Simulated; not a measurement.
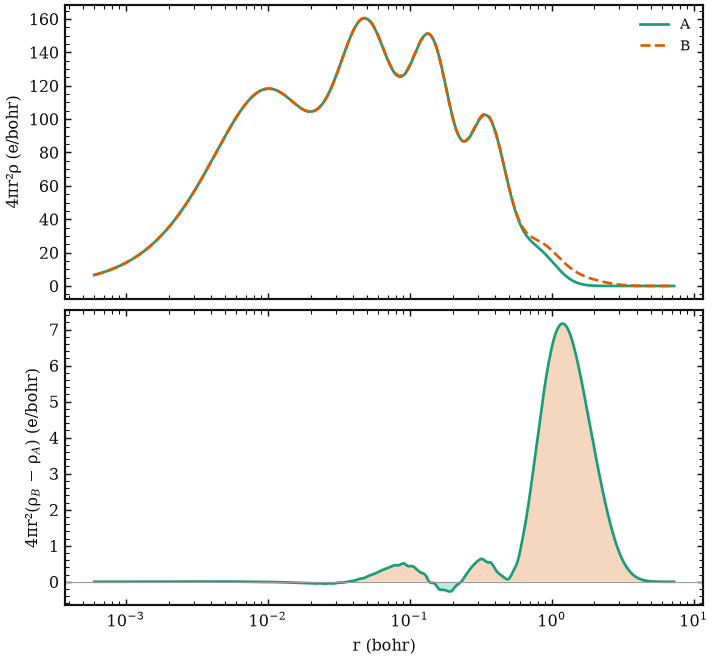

Two charge states of polonium were computed: Po³⁺ in [Kr] 4d10 4f14 5s2 5p5 5d10 6s2 6p2 (high spin); Po¹³⁺ in [Kr] 4d10 4f14 5s2 5p5 5d4 (high spin). Theory: scalar-relativistic Kohn-Sham, PBE, spin-polarised, spherical densities, finite nucleus (computed with the in-house radial solver).

The plot shows both radial densities and the radial density of run B less that of run A; on the logarithmic r axis, areas aren't charges.

### Assign A and B and describe the change of the density.

A is Po¹³⁺ in [Kr] 4d10 4f14 5s2 5p5 5d4 (high spin); B is Po³⁺ in [Kr] 4d10 4f14 5s2 5p5 5d10 6s2 6p2 (high spin). B holds 10 electrons more than A where the difference is positive (most at r = 1.2 bohr) and hardly less anywhere, a net change of +10. The energy of B less that of A is −1328 eV.

Of two timed runs behind this, the shorter took 0.21 s of wall time and the longer 0.24 s, on one thread (processor not recorded).
